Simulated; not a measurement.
# ZrSiRu: from a guess to a relaxed structure, part 2 of 4

Aim: relax a trial structure of ZrSiRu and see where it ends.

DFT PBE, scalar-relativistic, plane waves, PAW.

### Step 3. Rough relaxation on the coarse mesh

File input.yaml:

```yaml
crystal:
  lattice:
    - [-1.99944394, 1.99944394, 3.12591765]
    - [1.99944394, -1.99944394, 3.12591765]
    - [1.99944394, 1.99944394, -3.12591765]
  atoms:
    - { symbol: Zr, position: [0.65739508, 0.65739508, 0.0] }
    - { symbol: Si, position: [0.06023442, 0.06023442, 0.0] }
    - { symbol: Ru, position: [0.3709293, 0.3709293, 0.0] }
basis:
  ecutwfc: 420
kpoints:
  mp_grid: { grid: [6, 6, 6] }
hamiltonian:
  xc: pbe
scf:
  occupations: { method: gaussian, width: 0.1 }
  lower_state_search: "off"
output:
  forces: true
  stress: true
  eigenvalues: true
relax:
  adjacent_minimum: "off"
  f_tol: 0.04
  max_steps: 70
  cell: { stress_tol: 0.4 }
```

Launch:

```sh
dft run input.yaml --threads 1 --pin off --max-ram 2560MiB --backend cpu --events-out ev --progress --plain --runs-dir out
```

The program printed:

```text
Warning: RAYON_NUM_THREADS=1 ignored (pool sized by the plan → 1); use --threads N
Engine: dft, x86_64-unknown-linux-gnu
Pseudopotentials: kind: paw
Pseudopotential: Zr, paw, valence charge 12, recommended cutoff 420 eV (normal), Zr.paw
Pseudopotential: Si, paw, valence charge 4, recommended cutoff 420 eV (normal), Si.paw
Pseudopotential: Ru, paw, valence charge 16, recommended cutoff 420 eV (normal), Ru.paw
Functional definition: PBE
  parameter kappa = 0.804
  parameter beta = 0.06672455060314922
  exchange = pbe_x(kappa = kappa, mu = beta*pi^2/3)
  correlation = pbe_c(beta = beta)
Crystal: 3 atoms, lattice volume = 49.987 Å³
Basis set: ecut = 420 eV, 943 PW (Γ), exchange–correlation on 60×60×60 points (8 copies of the dense FFT grid, shifted against one another)
Bands: 20, of which v1, the nominal top of the filled ones, is band 16 counted from 1 (15 counted from 0)
Symmetry: 8 space group operations
Space group: I4mm (ITA 107), of the structure as read, at distance tolerance 3.7e-5 Å
k-points: 30 of 216 (time reversal used)
Non-local potential: Zr, projectors of the file, l = 0: 3, l = 1: 2, l = 2: 2, l = 3: 2
Non-local potential: Si, projectors of the file, l = 0: 2, l = 1: 2, l = 2: 2
Non-local potential: Ru, projectors of the file, l = 0: 3, l = 1: 2, l = 2: 2, l = 3: 1
PAW form: soft (Blöchl's): semilocal exchange-correlation on the pseudo side does not see the compensation charge
PAW one-centre angular grid: Zr, 590 points (default); XC on 64 Gauss nodes
PAW one-centre angular grid: Si, 110 points (default); XC on 64 Gauss nodes
PAW one-centre angular grid: Ru, 590 points (default); XC on 64 Gauss nodes
Initial density: superposition of atomic densities (neutral atoms: chi_scale 0, normalization atom), corrected by the library's trained network
Initial wavefunctions: pseudopotential atomic-orbital guess
Functional: x = pbe(κ = 0.804, μ = 0.2195149727645171), c = pbe(β = 0.06672455060314922)
SCF iter   1: F=—  HF=-10691.902898 eV  |F-HF|=—  |Δ(HF+E_count)|=         —  Δρ=2.24e-2  dr2=3.10e-1  ethr=1.77e-3  ⟨swp⟩=5.1  Hψ=2789  notcnv=0
preconditioner: auto → none  [insulator: Δε(μ)=0.105 eV  Ē_g=6.398 eV  σ=0.100 eV  W_gap=0.53  n_scr=14 (ndim 8)  ℏωp=21.0 eV  f_vac=0.000  D(μ)=1.34/eV (n_scr^D=10)  ε∞_Penn≈11.8]
SCF iter   2: F=—  HF=-10691.826906 eV  |F-HF|=—  |Δ(HF+E_count)|=   7.60e-2  Δρ=8.05e-3  dr2=1.75e-2  ethr=9.69e-4  ⟨swp⟩=2.6  Hψ=1202  notcnv=0
SCF iter   3: F=—  HF=-10691.824045 eV  |F-HF|=—  |Δ(HF+E_count)|=   2.86e-3  Δρ=3.10e-3  dr2=2.14e-3  ethr=5.48e-5  ⟨swp⟩=2.5  Hψ=1053  notcnv=0
SCF iter   4: F=—  HF=-10691.823630 eV  |F-HF|=—  |Δ(HF+E_count)|=   4.15e-4  Δρ=4.41e-4  dr2=4.66e-5  ethr=6.69e-6  ⟨swp⟩=2.5  Hψ=1006  notcnv=0
SCF iter   5: F=—  HF=-10691.823629 eV  |F-HF|=—  |Δ(HF+E_count)|=   8.97e-7  Δρ=1.17e-4  dr2=3.71e-6  ethr=1.46e-7  ⟨swp⟩=2.0  Hψ=1018  notcnv=0
SCF iter   6: F=—  HF=-10691.823630 eV  |F-HF|=—  |Δ(HF+E_count)|=   5.81e-7  Δρ=2.20e-5  dr2=1.52e-7  ethr=1.16e-8  ⟨swp⟩=2.1  Hψ=1071  notcnv=0
SCF iter   7: F=-10691.823630 eV  HF=-10691.823630 eV  |F-HF|=5.49e-10  |Δ(HF+E_count)|=   4.75e-9  Δρ=5.52e-6  dr2=5.74e-9  ethr=3.13e-10  ⟨swp⟩=4.9  Hψ=2329  notcnv=0
SCF 1 converged in 7 iterations: F = -10691.823630 eV  dr2 = 5.74e-9
relax step   1: F+E_penalty+E_count = -10691.82362989 eV  Δ(F+E_penalty+E_count) = +0.000e0 eV  max|allowed force component| = 2.111e1 eV/Å  Δτ_max = 0.0000 Å  P = +72.746 GPa  Ω = 49.987 Å³  (7 SCF iters, dr2 threshold 1.00e-7 eV, accepted)
Crystal: 3 atoms, lattice volume = 52.478 Å³
Basis set: ecut = 420 eV, 1023 PW (Γ), exchange–correlation on 60×60×60 points (8 copies of the dense FFT grid, shifted against one another)
Initial density: handed on by an earlier stage of this run
Initial wavefunctions: those handed on with the density
SCF iter   1: F=—  HF=-10696.475932 eV  |F-HF|=—  |Δ(HF+E_count)|=         —  Δρ=4.00e-2  dr2=1.46e0  ethr=3.10e-3  ⟨swp⟩=5.8  Hψ=2979  notcnv=0
preconditioner: auto → Kerker (q_TF=auto, 2.512 Å⁻¹)  [metal: Δε(μ)=0.027 eV  Ē_g=5.482 eV  σ=0.100 eV  W_gap=0.15  n_scr=14 (ndim 8)  ℏωp=20.5 eV  f_vac=0.000  D(μ)=3.96/eV (n_scr^D=58)]
SCF iter   2: F=—  HF=-10696.236520 eV  |F-HF|=—  |Δ(HF+E_count)|=   2.39e-1  Δρ=1.91e-2  dr2=3.54e-1  ethr=3.10e-3  ⟨swp⟩=2.0  Hψ=940  notcnv=0
SCF iter   3: F=—  HF=-10696.149516 eV  |F-HF|=—  |Δ(HF+E_count)|=   8.70e-2  Δρ=3.01e-3  dr2=6.10e-3  ethr=1.11e-3  ⟨swp⟩=2.0  Hψ=930  notcnv=0
SCF iter   4: F=—  HF=-10696.148262 eV  |F-HF|=—  |Δ(HF+E_count)|=   1.25e-3  Δρ=8.27e-4  dr2=4.09e-4  ethr=1.91e-5  ⟨swp⟩=2.3  Hψ=1130  notcnv=0
SCF iter   5: F=—  HF=-10696.148225 eV  |F-HF|=—  |Δ(HF+E_count)|=   3.78e-5  Δρ=2.63e-4  dr2=3.65e-5  ethr=1.28e-6  ⟨swp⟩=2.3  Hψ=1019  notcnv=0
SCF iter   6: F=—  HF=-10696.148224 eV  |F-HF|=—  |Δ(HF+E_count)|=   4.37e-7  Δρ=7.19e-5  dr2=1.82e-6  ethr=1.14e-7  ⟨swp⟩=2.8  Hψ=1027  notcnv=0
SCF iter   7: F=-10696.148224 eV  HF=-10696.148224 eV  |F-HF|=2.30e-9  |Δ(HF+E_count)|=   9.42e-8  Δρ=1.39e-5  dr2=1.06e-7  ethr=9.37e-10  ⟨swp⟩=5.1  Hψ=2718  notcnv=0
SCF 2 converged in 7 iterations: F = -10696.148224 eV  dr2 = 1.06e-7
relax step   2: F+E_penalty+E_count = -10696.14822423 eV  Δ(F+E_penalty+E_count) = -4.325e0 eV  max|allowed force component| = 3.695e0 eV/Å  Δτ_max = 0.1354 Å  P = +24.978 GPa  Ω = 52.478 Å³  energy of the carried Pulay correction = -2.117e-3 eV  (7 SCF iters, dr2 threshold 3.00e-7 eV, accepted)
Crystal: 3 atoms, lattice volume = 52.857 Å³
Basis set: ecut = 420 eV, 1039 PW (Γ), exchange–correlation on 60×60×60 points (8 copies of the dense FFT grid, shifted against one another)
iter 1 solved again at ethr=3.53e-4 eV; its pass at ethr=3.10e-3 eV (dr2=1.13e-1 eV) is discarded
SCF iter   1: F=—  HF=-10697.306653 eV  |F-HF|=—  |Δ(HF+E_count)|=         —  Δρ=1.25e-2  dr2=1.12e-1  ethr=3.53e-4  ⟨swp⟩=1.0  Hψ=3816  notcnv=0
preconditioner: auto → Kerker (q_TF=auto, 2.509 Å⁻¹)  [metal: Δε(μ)=0.052 eV  Ē_g=5.213 eV  σ=0.100 eV  W_gap=0.27  n_scr=14 (ndim 8)  ℏωp=20.4 eV  f_vac=0.000  D(μ)=3.82/eV (n_scr^D=34)]
SCF iter   2: F=—  HF=-10697.289890 eV  |F-HF|=—  |Δ(HF+E_count)|=   1.68e-2  Δρ=6.06e-3  dr2=2.75e-2  ethr=3.50e-4  ⟨swp⟩=1.0  Hψ=600  notcnv=0
SCF iter   3: F=—  HF=-10697.283080 eV  |F-HF|=—  |Δ(HF+E_count)|=   6.81e-3  Δρ=1.15e-3  dr2=1.07e-3  ethr=8.59e-5  ⟨swp⟩=2.6  Hψ=895  notcnv=0
SCF iter   4: F=—  HF=-10697.282814 eV  |F-HF|=—  |Δ(HF+E_count)|=   2.65e-4  Δρ=2.81e-4  dr2=4.23e-5  ethr=3.35e-6  ⟨swp⟩=2.5  Hψ=820  notcnv=0
SCF iter   5: F=—  HF=-10697.282820 eV  |F-HF|=—  |Δ(HF+E_count)|=   5.32e-6  Δρ=8.48e-5  dr2=3.58e-6  ethr=1.32e-7  ⟨swp⟩=2.0  Hψ=853  notcnv=0
SCF iter   6: F=-10697.282820 eV  HF=-10697.282820 eV  |F-HF|=3.93e-9  |Δ(HF+E_count)|=   4.45e-7  Δρ=2.21e-5  dr2=1.27e-7  ethr=9.37e-10  ⟨swp⟩=3.0  Hψ=2423  notcnv=0
SCF 3 converged in 6 iterations: F = -10697.282820 eV  dr2 = 1.27e-7
relax step   3: F+E_penalty+E_count = -10697.28282006 eV  Δ(F+E_penalty+E_count) = -1.135e0 eV  max|allowed force component| = 2.762e0 eV/Å  Δτ_max = 0.0050 Å  P = +12.830 GPa  Ω = 52.857 Å³  energy of the carried Pulay correction = -2.430e-3 eV  (6 SCF iters, dr2 threshold 3.00e-7 eV, accepted)
[... from here on, the SCF cycles and remarks between the steps are left out ...]
relax step   4: F+E_penalty+E_count = -10698.15401420 eV  Δ(F+E_penalty+E_count) = -8.712e-1 eV  max|allowed force component| = 1.549e0 eV/Å  Δτ_max = 0.0331 Å  P = +7.604 GPa  Ω = 51.542 Å³  energy of the carried Pulay correction = -1.334e-3 eV  (7 SCF iters, dr2 threshold 3.00e-7 eV, accepted)
relax step   5: F+E_penalty+E_count = -10698.67474692 eV  Δ(F+E_penalty+E_count) = -5.207e-1 eV  max|allowed force component| = 4.119e-1 eV/Å  Δτ_max = 0.0351 Å  P = +4.618 GPa  Ω = 50.563 Å³  energy of the carried Pulay correction = -4.986e-4 eV  (6 SCF iters, dr2 threshold 3.00e-7 eV, accepted)
relax step   6: F+E_penalty+E_count = -10698.89190633 eV  Δ(F+E_penalty+E_count) = -2.172e-1 eV  max|allowed force component| = 1.067e0 eV/Å  Δτ_max = 0.0215 Å  P = +5.712 GPa  Ω = 48.879 Å³  energy of the carried Pulay correction = +9.755e-4 eV  (6 SCF iters, dr2 threshold 3.00e-7 eV, accepted)
relax step   7: F+E_penalty+E_count = -10699.04567719 eV  Δ(F+E_penalty+E_count) = -1.538e-1 eV  max|allowed force component| = 4.507e-1 eV/Å  Δτ_max = 0.0443 Å  P = +3.333 GPa  Ω = 48.390 Å³  energy of the carried Pulay correction = +1.413e-3 eV  (6 SCF iters, dr2 threshold 3.00e-7 eV, accepted)
relax step   8: F+E_penalty+E_count = -10699.12045093 eV  Δ(F+E_penalty+E_count) = -7.477e-2 eV  max|allowed force component| = 2.946e-1 eV/Å  Δτ_max = 0.0444 Å  P = +0.262 GPa  Ω = 48.039 Å³  energy of the carried Pulay correction = +1.730e-3 eV  (6 SCF iters, dr2 threshold 3.00e-7 eV, accepted)
relax step   9: F+E_penalty+E_count = -10699.13423389 eV  Δ(F+E_penalty+E_count) = -1.378e-2 eV  max|allowed force component| = 3.216e-1 eV/Å  Δτ_max = 0.0618 Å  P = +1.077 GPa  Ω = 46.463 Å³  energy of the carried Pulay correction = +3.181e-3 eV  (6 SCF iters, dr2 threshold 3.00e-7 eV, accepted)
relax step  10: F+E_penalty+E_count = -10699.14629814 eV  Δ(F+E_penalty+E_count) = -1.206e-2 eV  max|allowed force component| = 1.040e-1 eV/Å  Δτ_max = 0.0192 Å  P = -1.141 GPa  Ω = 47.523 Å³  energy of the carried Pulay correction = +2.200e-3 eV  (6 SCF iters, dr2 threshold 3.00e-7 eV, accepted)
relax step  11: F+E_penalty+E_count = -10699.14774715 eV  Δ(F+E_penalty+E_count) = -1.449e-3 eV  max|allowed force component| = 1.910e-2 eV/Å  Δτ_max = 0.0019 Å  P = +0.409 GPa  Ω = 47.327 Å³  energy of the carried Pulay correction = +2.380e-3 eV  (6 SCF iters, dr2 threshold 3.00e-7 eV, accepted)
relax step  12: F+E_penalty+E_count = -10699.14800066 eV  Δ(F+E_penalty+E_count) = -2.535e-4 eV  max|allowed force component| = 4.091e-3 eV/Å  Δτ_max = 0.0031 Å  P = +0.053 GPa  Ω = 47.334 Å³  energy of the carried Pulay correction = +2.373e-3 eV  (6 SCF iters, dr2 threshold 3.00e-7 eV, accepted)
relax step  13: F+E_penalty+E_count = -10699.44608637 eV  Δ(F+E_penalty+E_count) = -2.981e-1 eV  max|allowed force component| = 2.177e-1 eV/Å  Δτ_max = 0.0000 Å  P = +6.130 GPa  Ω = 47.334 Å³  stress off target by 1.74e1 GPa  SCF on the basis re-selected at this cell (its energy is not comparable with the rows above)  (6 SCF iters)
relax step  14: F+E_penalty+E_count = -10699.64108702 eV  Δ(F+E_penalty+E_count) = -1.950e-1 eV  max|allowed force component| = 2.971e-1 eV/Å  Δτ_max = 0.0312 Å  P = +7.218 GPa  Ω = 46.598 Å³  energy of the carried Pulay correction = +2.028e-4 eV  (6 SCF iters, dr2 threshold 3.00e-7 eV, accepted)
relax step  15: F+E_penalty+E_count = -10699.83156397 eV  Δ(F+E_penalty+E_count) = -1.905e-1 eV  max|allowed force component| = 3.255e-1 eV/Å  Δτ_max = 0.0368 Å  P = +7.036 GPa  Ω = 46.490 Å³  energy of the carried Pulay correction = +2.392e-4 eV  (6 SCF iters, dr2 threshold 3.00e-7 eV, accepted)
relax step  16: F+E_penalty+E_count = -10699.99838696 eV  Δ(F+E_penalty+E_count) = -1.668e-1 eV  max|allowed force component| = 1.929e-1 eV/Å  Δτ_max = 0.0091 Å  P = +3.536 GPa  Ω = 46.922 Å³  energy of the carried Pulay correction = +1.312e-4 eV  (6 SCF iters, dr2 threshold 3.00e-7 eV, accepted)
relax step  17: F+E_penalty+E_count = -10700.12338923 eV  Δ(F+E_penalty+E_count) = -1.250e-1 eV  max|allowed force component| = 1.508e-1 eV/Å  Δτ_max = 0.0202 Å  P = +4.784 GPa  Ω = 46.550 Å³  energy of the carried Pulay correction = +2.379e-4 eV  (6 SCF iters, dr2 threshold 3.00e-7 eV, accepted)
relax step  18: F+E_penalty+E_count = -10700.19206733 eV  Δ(F+E_penalty+E_count) = -6.868e-2 eV  max|allowed force component| = 1.093e-1 eV/Å  Δτ_max = 0.0087 Å  P = +0.438 GPa  Ω = 47.539 Å³  energy of the carried Pulay correction = -1.597e-5 eV  (6 SCF iters, dr2 threshold 3.00e-7 eV, accepted)
relax step  19: F+E_penalty+E_count = -10700.20124975 eV  Δ(F+E_penalty+E_count) = -9.182e-3 eV  max|allowed force component| = 9.593e-2 eV/Å  Δτ_max = 0.0049 Å  P = +0.212 GPa  Ω = 47.456 Å³  energy of the carried Pulay correction = +1.007e-5 eV  (6 SCF iters, dr2 threshold 3.00e-7 eV, accepted)
relax step  20: F+E_penalty+E_count = -10700.20221118 eV  Δ(F+E_penalty+E_count) = -9.614e-4 eV  max|allowed force component| = 5.318e-3 eV/Å  Δτ_max = 0.0030 Å  P = +0.034 GPa  Ω = 47.553 Å³  energy of the carried Pulay correction = -1.605e-5 eV  (6 SCF iters, dr2 threshold 3.00e-7 eV, accepted)
relax step  21: F+E_penalty+E_count = -10700.22697615 eV  Δ(F+E_penalty+E_count) = -2.476e-2 eV  max|allowed force component| = 1.471e-2 eV/Å  Δτ_max = 0.0000 Å  P = +0.831 GPa  Ω = 47.553 Å³  stress off target by 2.22e0 GPa  SCF on the basis re-selected at this cell (its energy is not comparable with the rows above)  (6 SCF iters)
relax step  22: F+E_penalty+E_count = -10700.23008001 eV  Δ(F+E_penalty+E_count) = -3.104e-3 eV  max|allowed force component| = 9.847e-3 eV/Å  Δτ_max = 0.0026 Å  P = -0.022 GPa  Ω = 47.810 Å³  energy of the carried Pulay correction = -5.927e-5 eV  (6 SCF iters, dr2 threshold 3.00e-7 eV, accepted)
iter 1 solved again at ethr=8.27e-8 eV; its pass at ethr=3.10e-3 eV (dr2=2.65e-5 eV) is discarded
SCF iter   1: F=—  HF=-10700.230122 eV  |F-HF|=—  |Δ(HF+E_count)|=         —  Δρ=1.86e-5  dr2=1.91e-8  ethr=8.27e-8  ⟨swp⟩=3.0  Hψ=4270  notcnv=0
preconditioner: auto → Kerker (q_TF=auto, 2.552 Å⁻¹)  [metal: Δε(μ)=0.026 eV  Ē_g=5.429 eV  σ=0.100 eV  W_gap=0.14  n_scr=12 (ndim 8)  ℏωp=21.5 eV  f_vac=0.000  D(μ)=1.55/eV (n_scr^D=10)]
SCF iter   2: F=—  HF=-10700.230124 eV  |F-HF|=—  |Δ(HF+E_count)|=   1.91e-6  Δρ=9.34e-6  dr2=4.68e-9  ethr=5.98e-11  ⟨swp⟩=2.2  Hψ=923  notcnv=0
iter 3 did not close the SCF: its close was put off for the readings that it lacked (scf_convergence_deferred on its scf_iter line)
SCF iter   3: F=-10700.230124 eV  HF=-10700.230124 eV  |F-HF|=9.09e-11  |Δ(HF+E_count)|=   5.30e-8  Δρ=8.53e-7  dr2=2.56e-10  ethr=1.46e-11  ⟨swp⟩=2.5  Hψ=1043  notcnv=0
iter 4 did not close the SCF: its close was put off for the readings that it lacked (scf_convergence_deferred on its scf_iter line)
SCF iter   4: F=-10700.230124 eV  HF=-10700.230124 eV  |F-HF|=1.09e-11  |Δ(HF+E_count)|=  1.62e-10  Δρ=1.76e-7  dr2=2.63e-11  ethr=1.00e-12  ⟨swp⟩=2.4  Hψ=821  notcnv=0
iter 5 did not close the SCF: its close was put off for the readings that it lacked (scf_convergence_deferred on its scf_iter line)
SCF iter   5: F=-10700.230124 eV  HF=-10700.230124 eV  |F-HF|=1.82e-12  |Δ(HF+E_count)|=  1.82e-12  Δρ=4.46e-8  dr2=1.89e-12  ethr=1.00e-12  ⟨swp⟩=1.0  Hψ=600  notcnv=0
iter 6 did not close the SCF: its close was put off for the readings that it lacked (scf_convergence_deferred on its scf_iter line)
SCF iter   6: F=-10700.230124 eV  HF=-10700.230124 eV  |F-HF|=0.00e0  |Δ(HF+E_count)|=    0.00e0  Δρ=1.00e-8  dr2=5.16e-14  ethr=1.00e-12  ⟨swp⟩=1.0  Hψ=600  notcnv=0
SCF iter   7: F=-10700.230124 eV  HF=-10700.230124 eV  |F-HF|=0.00e0  |Δ(HF+E_count)|=  1.82e-12  Δρ=3.25e-9  dr2=7.49e-15  ethr=1.00e-12  ⟨swp⟩=1.4  Hψ=1333  notcnv=0
SCF 23 converged in 7 iterations: F = -10700.230124 eV  dr2 = 7.49e-15
relax step  23: F+E_penalty+E_count = -10700.23012357 eV  Δ(F+E_penalty+E_count) = -4.356e-5 eV  max|allowed force component| = 9.874e-3 eV/Å  Δτ_max = 0.0000 Å  P = -0.023 GPa  Ω = 47.810 Å³  stress off target by 6.24e-2 GPa  SCF on the basis re-selected at this cell (its energy is not comparable with the rows above)  (7 SCF iters)
basis re-selected at this cell: Δ(F+E_penalty+E_count) = -4.356e-5 eV, ΔP = -0.002 GPa vs the last step (what re-selecting the basis moved, of the pressure what is left beyond the Pulay correction that the steps carried, after the strain that the cell walked since its last selection, with what the two solves' SCF thresholds leave and, on support functions, any second-order correction that the steps lacked; it is no measure of the basis error at this ecutwfc). This SCF's stress stands 6.24e-2 GPa from its target on what of the cell is left free (relax.cell.stress_tol is 4.00e-1 GPa) and its largest allowed force component is 9.87e-3 eV/Å (relax.f_tol is 4.00e-2 eV/Å): within both
SCF converged after 7 iterations
Free energy (F): -10700.230124 eV
Harris-Foulkes:  -10700.230124 eV  (|F-HF|=0.00e0)
Internal energy: -10700.222369 eV  (E = F + TS)
E sigma→0 (E₀):  -10700.226246 eV
Entropy (-TS):   -0.007754 eV (-2.585 meV/atom)
Fermi energy:    16.661738 eV
--- Per-component energies (eV) ---
  E_band       = -178.318805
  E_kinetic    = 894.337291
  E_local      = -2461.625056  (includes V_loc(G=0)·N_el)
  E_nonlocal   = 448.626466
  E_hartree    = 863.237431
  E_xc         = -410.215961
  E_vxc        = -480.737604  (∫ρ·V_xc dr)
  E_paw        = -6928.051950  (= ΣΔE_a)
  E_vpaw       = -305.394617  (= ΣTr[D̂ρ^β])
  E_aug_tail   = -0.000144  (compensation charges beyond the density's cutoff)
  E_ewald      = -3106.530447
  E_smearing   = -0.007754  (= −TS)
  E_closure    = 0.000000  (closes the sum)
  Σ components = -10700.230124   (vs F -10700.230124, Δ=0.00e0)
--- Forces (eV/Å), atoms counted from 1 ---
  atom   1  Zr    -0.00000000    -0.00000000    -0.00196170
  atom   2  Si    -0.00000000    -0.00000000     0.00987423
  atom   3  Ru     0.00000000    -0.00000000    -0.00791253
  max |Σ_I F_I| component: 2.63e-10 eV/Å
--- Stress (GPa, compression-positive) ---
       -0.062400       0.000000      -0.000000
        0.000000      -0.062400       0.000000
       -0.000000       0.000000       0.055102
  P = ⅓ Tr σ = -0.0232 GPa (-0.232 kbar)
--- Band table (eV; the first three rows and the last of 30) ---
  k-point 0: bands = ["-55.7449", "-31.9835", "-25.7806", "-25.7806", "-25.6474", "-10.1314", "-9.6183", "-9.6183", "5.8465", "11.3052", "12.6830", "14.0782", "15.0350", "15.0350", "15.4402", "15.9469", "16.5990", "18.3228", "18.3228", "19.5628"]
  k-point 1: bands = ["-55.7387", "-31.9406", "-25.8208", "-25.8189", "-25.6390", "-10.0799", "-9.8228", "-9.8033", "6.7078", "12.1277", "12.8558", "13.6457", "14.1737", "14.6135", "15.7381", "16.0031", "16.5741", "17.8266", "19.3936", "19.9280"]
  k-point 2: bands = ["-55.7265", "-31.8547", "-25.8968", "-25.8949", "-25.6212", "-10.1742", "-10.1565", "-9.9802", "8.4400", "12.1604", "12.3048", "13.5848", "13.9311", "14.3677", "15.4718", "16.1772", "16.6468", "19.0208", "19.3683", "19.4695"]
  k-point 29: bands = ["-55.7449", "-31.9846", "-25.7806", "-25.7806", "-25.6442", "-10.1487", "-9.6176", "-9.6176", "6.3891", "10.3830", "12.5221", "12.9328", "14.7466", "14.7466", "15.8661", "15.9617", "18.3986", "20.0088", "20.0088", "20.4717"]
--- Relaxed structure (20 steps of the walk, 20 accepted, 3 SCFs on fresh bases) ---
  F+E_penalty+E_count = -10700.23012357 eV   max|allowed force component| = 9.874e-3 eV/Å   (the final SCF, on the basis selected at the relaxed cell)
  cell:  # Å, volume = 47.8097 Å³
    - [-1.5229330938593613, 1.5229330938593613, 5.153408607969917]
    - [1.5229330938593613, -1.5229330938593613, 5.153408607969917]
    - [1.5229330938593613, 1.5229330938593613, -5.153408607969917]
  atoms:
    - { symbol: Zr, position: [0.6967128201982766, 0.6967128201982766, 1.2586795772680614e-32] }
    - { symbol: Si, position: [0.0033279865733950396, 0.0033279865733950396, -1.2750394996965162e-33] }
    - { symbol: Ru, position: [0.3885179932283285, 0.3885179932283285, 4.576640861662385e-33] }
```

Wall time 1.8 min (1 thread of Intel Xeon Platinum 8259CL at 2.50GHz (Skylake/Cascade Lake), shared host); peak memory 0.46 GiB.

Relaxation path:

| step | E - E(step 1) (eV/cell) | largest force component (eV/Å) | pressure (GPa) | volume (Å³) |
| --- | --- | --- | --- | --- |
| 1 | 0.0000 | 21.1138 | 72.75 | 49.99 |
| 2 | -4.3246 | 3.6951 | 24.98 | 52.48 |
| 3 | -5.4592 | 2.7615 | 12.83 | 52.86 |
| 4 | -6.3304 | 1.5490 | 7.60 | 51.54 |
| 5 | -6.8511 | 0.4119 | 4.62 | 50.56 |
| 6 | -7.0683 | 1.0669 | 5.71 | 48.88 |
| 7 | -7.2220 | 0.4507 | 3.33 | 48.39 |
| 8 | -7.2968 | 0.2946 | 0.26 | 48.04 |
| 9 | -7.3106 | 0.3216 | 1.08 | 46.46 |
| 10 | -7.3227 | 0.1040 | -1.14 | 47.52 |
| 11 | -7.3241 | 0.0191 | 0.41 | 47.33 |
| 12 | -7.3244 | 0.0041 | 0.05 | 47.33 |
| 13 | -7.6225 | 0.2177 | 6.13 | 47.33 |
| 14 | -7.8175 | 0.2971 | 7.22 | 46.60 |
| 15 | -8.0079 | 0.3255 | 7.04 | 46.49 |
| 16 | -8.1748 | 0.1928 | 3.54 | 46.92 |
| 17 | -8.2998 | 0.1508 | 4.78 | 46.55 |
| 18 | -8.3684 | 0.1093 | 0.44 | 47.54 |
| 19 | -8.3776 | 0.0959 | 0.21 | 47.46 |
| 20 | -8.3786 | 0.0053 | 0.03 | 47.55 |
| 21 | -8.4033 | 0.0147 | 0.83 | 47.55 |
| 22 | -8.4064 | 0.0098 | -0.02 | 47.81 |
| 23 | -8.4065 | 0.0099 | -0.02 | 47.81 |

Step 1 is the start. Steps 13, 21, 23 each repeat the geometry before them on a plane-wave basis chosen anew, so the energy can jump there without any move.

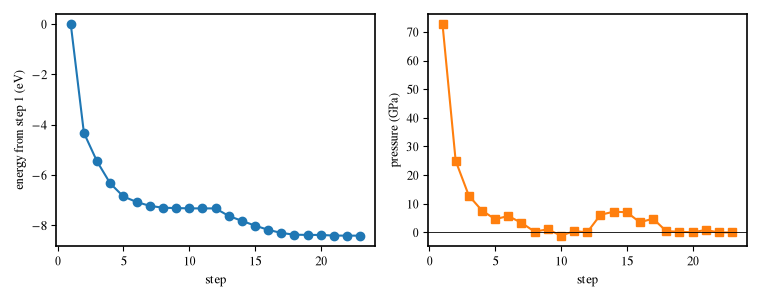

Energy and pressure along the relaxation.

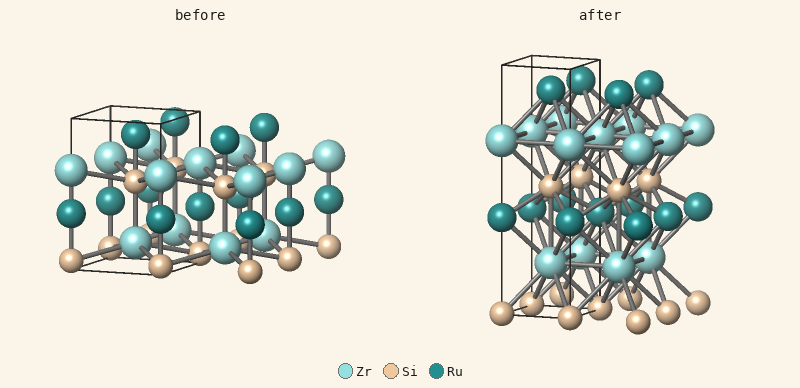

The structure before (left) and after (right) the relaxation, drawn at the same scale.

Lengths and angles in the start's conventional setting:

|  | before | after | change |
| --- | --- | --- | --- |
| a (Å) | 3.999 | 3.046 | -23.8 % |
| b (Å) | 3.999 | 3.046 | -23.8 % |
| c (Å) | 6.252 | 10.307 | +64.9 % |
| volume (Å³/atom) | 16.66 | 15.94 | -4.4 % |
| shortest distance (Å) | 1.791 | 2.457 | +37.2 % |
| space group (0.01 Å) | I4mm | I4mm | same |

The run keeps the 8 symmetry operations of the start, so it could not have lowered the symmetry.

(Part 2 of 4 ends here.)
